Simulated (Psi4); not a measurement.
# Single-point calculation of GaH$_{2}$OF (charge +1)

System: GaH$_{2}$OF, charge +1, multiplicity 2.
Method: B3LYP/def2-TZVP, UKS (Psi4 1.11).

The geometry is that of the parent species in another charge or spin state. The geometry comes from this level: PBE0-D4/def2-TZVP.

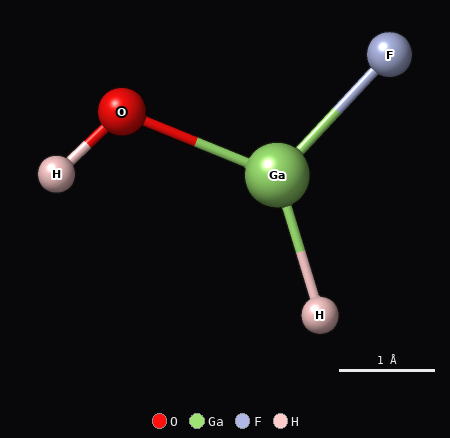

The structure as given in the input (ball-and-stick view, seen on its broad side). Sticks mark near contacts. Bond lengths as drawn: F–Ga 1.75 Å, Ga–H 1.54 Å, Ga–O 1.77 Å and H–O 0.96 Å.

### Key numbers

```json
{"quantity": "outcome", "value": "converged"}
{"quantity": "total energy", "value": "−2100.888346 hartree"}
{"quantity": "basis functions", "value": "122"}
{"quantity": "⟨S²⟩", "value": "0.766"}
{"quantity": "hardware", "value": "1 thread of AMD EPYC (Zen 3), 24 GiB of memory available, shared host"}
{"quantity": "wall time", "value": "24 s"}
{"quantity": "peak memory", "value": "1 GiB"}
```

### Input (job.inp)
```
memory 1.6 GB

molecule {
  1 2
  O     -1.130400    -0.588700    -0.283800
  Ga     0.383700     0.280500     0.015600
  F      0.438300     1.777800    -0.881200
  H     -1.210600    -1.420700     0.187200
  H      1.569000    -0.122600     0.920900
  symmetry c1
}

set reference uks
set puream true
set scf_type df
set dft_radial_points 99
set dft_spherical_points 590
set df_basis_scf cc-pvqz-jkfit
set maxiter 100

E, wfn = energy("b3lyp/def2-TZVP", return_wfn=True)
```

Run as:
```bash
psi4 -n 1 job.inp job.out
```

### The program's output
```
Psi4 1.11 release

   => Loading Basis Set <=

    Name: DEF2-TZVP
    Role: ORBITAL
    Keyword: BASIS

         ---------------------------------------------------------
                                   SCF
                              UKS Reference
                        1 Threads,   1525 MiB Core
         ---------------------------------------------------------

  ==> Geometry <==

    Molecular point group: c1
    Full point group: C1

    Geometry (in Angstrom), charge = 1, multiplicity = 2:

       Center              X                  Y                   Z               Mass
    ------------   -----------------  -----------------  -----------------  -----------------
         O           -1.291388997988    -0.986468295071    -0.103606273492    15.994914619570
         GA           0.222711002012    -0.117268295071     0.195793726508    68.925573500000
         F            0.277311002012     1.380031704929    -0.701006273492    18.998403162730
         H           -1.371588997988    -1.818468295071     0.367393726508     1.007825032230
         H            1.408011002012    -0.520368295071     1.101093726508     1.007825032230

  Running in c1 symmetry.

  Rotational constants: A =      0.63821  B =      0.21381  C =      0.16016 [cm^-1]
  Rotational constants: A =  19133.16225  B =   6409.94375  C =   4801.39314 [MHz]
  Nuclear repulsion =  198.339104248547613

  Charge       = 1
  Multiplicity = 2
  Electrons    = 49
  Nalpha       = 25
  Nbeta        = 24

  ==> Algorithm <==

  SCF Algorithm Type is DF.
  DIIS enabled.
  MOM disabled.
  Fractional occupation disabled.
  Guess Type is SAD.
  Energy threshold   = 1.00e-06
  Density threshold  = 1.00e-06
  Integral threshold = 1.00e-12

  ==> Primary Basis <==

  Basis Set: DEF2-TZVP
    Blend: DEF2-TZVP
    Number of shells: 46
    Number of basis functions: 122
    Number of Cartesian functions: 139
    Spherical Harmonics?: true
    Max angular momentum: 3

  ==> DFT Potential <==

   => LibXC <=

    Version 7.1.2

   => Composite Functional: B3LYP <=

    B3LYP Hyb-GGA Exchange-Correlation Functional

    Deriv               =              1
    GGA                 =           TRUE
    Meta                =          FALSE

    Exchange Hybrid     =           TRUE
    MP2 Hybrid          =          FALSE

   => Exchange Functionals <=

    0.0800   Slater exchange
    0.7200         Becke 88

   => Exact (HF) Exchange <=

    0.2000               HF

   => Correlation Functionals <=

    0.1900   Vosko, Wilk & Nusair (VWN5_RPA)
    0.8100   Lee, Yang & Parr

   => LibXC Density Thresholds  <==

    XC_HYB_GGA_XC_B3LYP:  1.00E-15

   => Molecular Quadrature <=

    Radial Scheme          =       TREUTLER
    Pruning Scheme         =           NONE
    Nuclear Scheme         =       TREUTLER

    Blocking Scheme        =         OCTREE
    BS radius alpha        =              1
    Pruning alpha          =              1
    Radial Points          =             99
    Spherical Points       =            590
    Total Points           =         280512
    Total Blocks           =           2079
    Max Points             =            256
    Max Functions          =            119
    Weights Tolerance      =       1.00E-15

   => Loading Basis Set <=

    Name: CC-PVQZ-JKFIT
    Role: JKFIT
    Keyword: DF_BASIS_SCF

  ==> Integral Setup <==

  DFHelper Memory: AOs need 0.064 GiB; user supplied 0.413 GiB.
  SCF_SUBTYPE=INCORE selected. In-core MEM_DF algorithm will be used.
  Using in-core AOs.

  ==> MemDFJK: Density-Fitted J/K Matrices <==

    J tasked:                   Yes
    K tasked:                   Yes
    wK tasked:                   No
    Memory [MiB]:               422
    Algorithm:                 Core
    Schwarz Cutoff:           1E-12
    Mask sparsity (%):       2.0693
    Fitting Condition:        1E-10

   => Auxiliary Basis Set <=

  Basis Set: CC-PVQZ-JKFIT
    Blend: CC-PVQZ-JKFIT
    Number of shells: 134
    Number of basis functions: 532
    Number of Cartesian functions: 706
    Spherical Harmonics?: true
    Max angular momentum: 5

  Cached 100.0% of DFT collocation blocks in 0.705 [GiB].

  Minimum eigenvalue in the overlap matrix is 5.4885503437E-03.
  Reciprocal condition number of the overlap matrix is 1.0439497302E-03.
    Using symmetric orthogonalization.

  ==> Pre-Iterations <==

  SCF Guess: Superposition of Atomic Densities via on-the-fly atomic UHF (no occupation information).

   -------------------------
    Irrep   Nso     Nmo
   -------------------------
     A        122     122
   -------------------------
    Total     122     122
   -------------------------

  ==> Iterations <==

                           Total Energy        Delta E     RMS |[F,P]|

   @DF-UKS iter SAD: -2097.77540696862070   -2.09778e+03   0.00000e+00
   @DF-UKS iter   1: -2098.92927159741612   -1.15386e+00   2.69273e-02 DIIS/ADIIS
   @DF-UKS iter   2: -2066.18191972290151    3.27474e+01   9.64545e-02 DIIS/ADIIS
   @DF-UKS iter   3: -2099.06201338947540   -3.28801e+01   2.70906e-02 DIIS/ADIIS
   @DF-UKS iter   4: -2100.47834504985849   -1.41633e+00   8.25970e-03 DIIS/ADIIS
   @DF-UKS iter   5: -2100.66448481306452   -1.86140e-01   6.12888e-03 DIIS/ADIIS
   @DF-UKS iter   6: -2100.88128720829536   -2.16802e-01   9.62016e-04 DIIS/ADIIS
   @DF-UKS iter   7: -2100.88695787883671   -5.67067e-03   4.50055e-04 DIIS/ADIIS
   @DF-UKS iter   8: -2100.88771475447902   -7.56876e-04   2.35108e-04 DIIS/ADIIS
   @DF-UKS iter   9: -2100.88812762927864   -4.12875e-04   1.55721e-04 DIIS/ADIIS
   @DF-UKS iter  10: -2100.88831007009730   -1.82441e-04   6.70389e-05 DIIS
   @DF-UKS iter  11: -2100.88834372291740   -3.36528e-05   1.03295e-05 DIIS
   @DF-UKS iter  12: -2100.88834556342499   -1.84051e-06   2.17815e-06 DIIS
   @DF-UKS iter  13: -2100.88834573141594   -1.67991e-07   1.62794e-06 DIIS
   @DF-UKS iter  14: -2100.88834578150727   -5.00913e-08   5.56136e-07 DIIS
  Energy and wave function converged.

  ==> Post-Iterations <==

   Electrons on quadrature grid:
      Nalpha   =   25.0000003368 ; deviation = 3.368e-07
      Nbeta    =   24.0000003688 ; deviation = 3.688e-07
      Ntotal   =   49.0000007056 ; deviation = 7.056e-07

   @Spin Contamination Metric:   1.615270971E-02
   @S^2 Expected:                7.500000000E-01
   @S^2 Observed:                7.661527097E-01
   @S   Expected:                5.000000000E-01
   @S   Observed:                5.000000000E-01

    Orbital Energies [Eh]
    ---------------------

    Alpha Occupied:

       1A   -372.871505     2A    -46.232228     3A    -40.986038
       4A    -40.983265     5A    -40.982471     6A    -24.907723
       7A    -19.472645     8A     -5.813858     9A     -4.101052
      10A     -4.095996    11A     -4.093397    12A     -1.396459
      13A     -1.322204    14A     -1.154156    15A     -1.150912
      16A     -1.148975    17A     -1.145391    18A     -1.139677
      19A     -0.812300    20A     -0.746704    21A     -0.694750
      22A     -0.662546    23A     -0.649625    24A     -0.642981
      25A     -0.633006

    Alpha Virtual:

      26A     -0.285999    27A     -0.280265    28A     -0.209253
      29A     -0.147021    30A     -0.083162    31A     -0.061826
      32A     -0.024279    33A      0.005707    34A      0.006791
      35A      0.017029    36A      0.020242    37A      0.069110
      38A      0.093726    39A      0.149710    40A      0.190418
      41A      0.219822    42A      0.278937    43A      0.296816
      44A      0.374662    45A      0.425560    46A      0.455647
      47A      0.500117    48A      0.519967    49A      0.537300
      50A      0.542650    51A      0.582695    52A      0.618478
      53A      0.657257    54A      0.682092    55A      0.695722
      56A      0.725083    57A      0.728378    58A      0.759121
      59A      0.784381    60A      0.939639    61A      1.014715
      62A      1.049319    63A      1.272401    64A      1.377088
      65A      1.495265    66A      1.534863    67A      1.590032
      68A      1.593560    69A      1.777416    70A      1.795789
      71A      1.843479    72A      1.880568    73A      1.880826
      74A      1.961721    75A      1.961978    76A      1.974083
      77A      2.042423    78A      2.102828    79A      2.117895
      80A      2.137751    81A      2.257066    82A      2.345968
      83A      2.397294    84A      2.414971    85A      2.471931
      86A      2.579126    87A      2.899568    88A      2.942996
      89A      3.042101    90A      3.133250    91A      3.174493
      92A      3.330361    93A      3.560202    94A      3.658244
      95A      3.942278    96A      4.793686    97A      4.808203
      98A      4.855833    99A      4.899038   100A      5.092821
     101A      5.099746   102A      5.158106   103A      5.888343
     104A      6.006089   105A      6.165912   106A      6.177998
     107A      6.445697   108A      6.628734   109A      6.639997
     110A      6.642206   111A      6.647592   112A      6.664568
     113A      6.681760   114A      6.692817   115A      6.729994
     116A      8.041222   117A      8.063544   118A      8.267601
     119A      8.323231   120A      8.548110   121A     43.072348
     122A     56.495375

    Beta Occupied:

       1A   -372.871535     2A    -46.231356     3A    -40.985808
       4A    -40.981941     5A    -40.981509     6A    -24.901713
       7A    -19.458529     8A     -5.812544     9A     -4.100861
      10A     -4.093225    11A     -4.091634    12A     -1.381701
      13A     -1.287789    14A     -1.150595    15A     -1.150332
      16A     -1.148605    17A     -1.140663    18A     -1.136117
      19A     -0.800036    20A     -0.707470    21A     -0.647308
      22A     -0.641476    23A     -0.621247    24A     -0.615134

    Beta Virtual:

      25A     -0.532830    26A     -0.279614    27A     -0.264415
      28A     -0.204236    29A     -0.140096    30A     -0.074478
      31A     -0.056417    32A     -0.020406    33A      0.006066
      34A      0.008812    35A      0.019166    36A      0.020999
      37A      0.072275    38A      0.100446    39A      0.153982
      40A      0.203810    41A      0.234030    42A      0.282777
      43A      0.308276    44A      0.378652    45A      0.429614
      46A      0.456515    47A      0.506448    48A      0.528848
      49A      0.542516    50A      0.548629    51A      0.587066
      52A      0.616983    53A      0.667109    54A      0.687813
      55A      0.704356    56A      0.727423    57A      0.731309
      58A      0.757159    59A      0.791796    60A      0.943733
      61A      1.022170    62A      1.056207    63A      1.288493
      64A      1.391687    65A      1.534370    66A      1.552464
      67A      1.614983    68A      1.620493    69A      1.795418
      70A      1.804003    71A      1.851053    72A      1.886308
      73A      1.886854    74A      1.960714    75A      1.974825
      76A      1.981397    77A      2.071192    78A      2.117087
      79A      2.135214    80A      2.140402    81A      2.272937
      82A      2.364336    83A      2.406703    84A      2.430714
      85A      2.495047    86A      2.619840    87A      2.899065
      88A      2.961188    89A      3.046201    90A      3.153093
      91A      3.177980    92A      3.339338    93A      3.568317
      94A      3.665921    95A      3.947853    96A      4.825242
      97A      4.842549    98A      4.886295    99A      4.925340
     100A      5.098478   101A      5.108775   102A      5.188841
     103A      5.901295   104A      6.037841   105A      6.195078
     106A      6.238631   107A      6.492550   108A      6.641379
     109A      6.655203   110A      6.656088   111A      6.656338
     112A      6.667535   113A      6.696971   114A      6.699180
     115A      6.746003   116A      8.060412   117A      8.082698
     118A      8.272797   119A      8.343778   120A      8.558520
     121A     43.087268   122A     56.501403

    Final Occupation by Irrep:
              A
    DOCC [    24 ]
    SOCC [     1 ]
    NA   [    25 ]
    NB   [    24 ]

  @DF-UKS Final Energy: -2100.88834578150727

   => Energetics <=

    Nuclear Repulsion Energy =            198.3391042485476135
    One-Electron Energy =               -3309.8804435573183582
    Two-Electron Energy =                1086.8578304318259597
    DFT Exchange-Correlation Energy =     -76.2048369045625122
    Empirical Dispersion Energy =           0.0000000000000000
    VV10 Nonlocal Energy =                  0.0000000000000000
    Total Energy =                      -2100.8883457815072688

  UHF NO Occupations:
  HONO-2 :   23  A 1.9989709
  HONO-1 :   24  A 1.9933984
  HONO-0 :   25  A 1.0000000
  LUNO+0 :   26  A 0.0066016
  LUNO+1 :   27  A 0.0010291
  LUNO+2 :   28  A 0.0001793
  LUNO+3 :   29  A 0.0001629

Computation Completed

Properties will be evaluated at   0.000000,   0.000000,   0.000000 [a0]

Properties computed using the SCF density matrix

 Multipole Moments:

 ------------------------------------------------------------------------------------
     Multipole            Electronic (a.u.)      Nuclear  (a.u.)        Total (a.u.)
 ------------------------------------------------------------------------------------

 L = 1.  Multiply by 2.5417464519 to convert [e a0] to [Debye]
 Dipole X            :          1.9033035           -1.6910212            0.2122822
 Dipole Y            :          1.0548127           -2.7318160           -1.6770032
 Dipole Z            :          0.4027061            0.7562426            1.1589487
 Magnitude           :                                                    2.0495281

 ------------------------------------------------------------------------------------

	total time  =         22 seconds =       0.37 minutes

    Psi4 run time: 0:00:22.50
```
